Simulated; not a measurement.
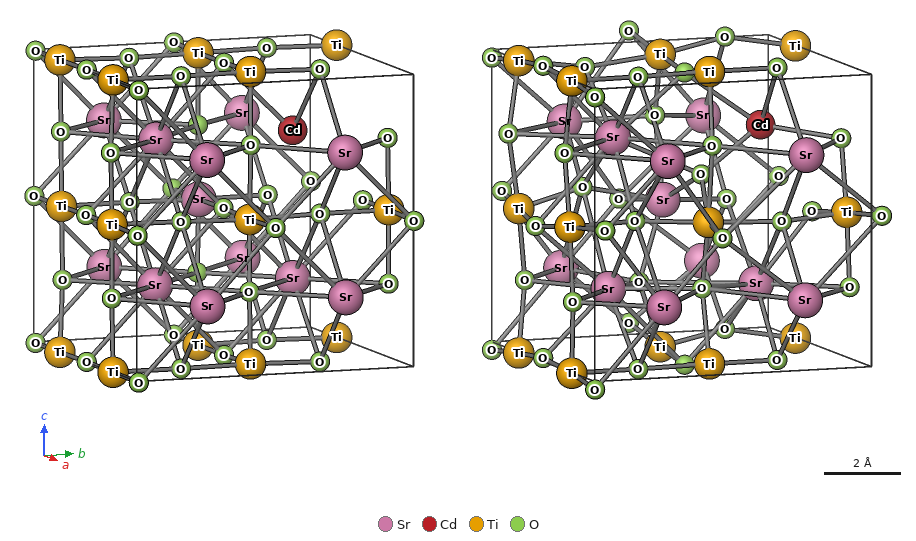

Two geometries of a defect cell of composition Sr8CdTi7O24, drawn at one scale. One is the start of a relaxation, the other its converged end. Style: ball-and-stick. Shown: the cell of the calculation (origin shifted), slightly off an axis.

All numbers below come from DFT, PBEsol, PAW, plane waves. Settings: plane-wave cutoff 420 eV; k-point mesh 1 × 1 × 1; mesh shifted by (0.25, 0.25, 0.25); collinear spin; atoms relaxed in a fixed cell; force threshold 0.03 eV/Å; at most 80 steps.

**Which of the two is the end point?**

The right one is the relaxed one. An O atom moves most: 1.08 Å along [1 1 2]. Largest moves by element: O 1.08 Å, Cd 0.31 Å, Sr 0.26 Å, Ti 0.13 Å. The cell doesn't change. Among the contacts that change: O–Sr 2.746 → 3.885 Å, O–Sr 2.778 → 3.447 Å, Cd–O 2.774 → 2.152 Å, O–Sr 2.747 → 3.362 Å. New bonds form, among them: Cd–O (2.76 → 2.29 Å), Cd–O (2.77 → 2.15 Å). Bonds break, among them: O–Sr (2.75 → 3.88 Å). Among the angles between lasting bonds that change: Sr–O–Ti 177.0° → 120.3°, Sr–O–Ti 177.9° → 139.3°, Sr–O–Ti 178.7° → 140.2°. The energy falls by 6.173 eV per cell of the calculation in 16 geometry steps. Largest force component: 6.4 eV/Å at the start, 0.025 eV/Å at the end. The run took 2.4 min on 7 threads of Arm Neoverse-V2, peak memory 1.5 GiB.

Limits of the set-up: the periodic images lie only 7.8 Å apart, so the values are limited by the cell's size.
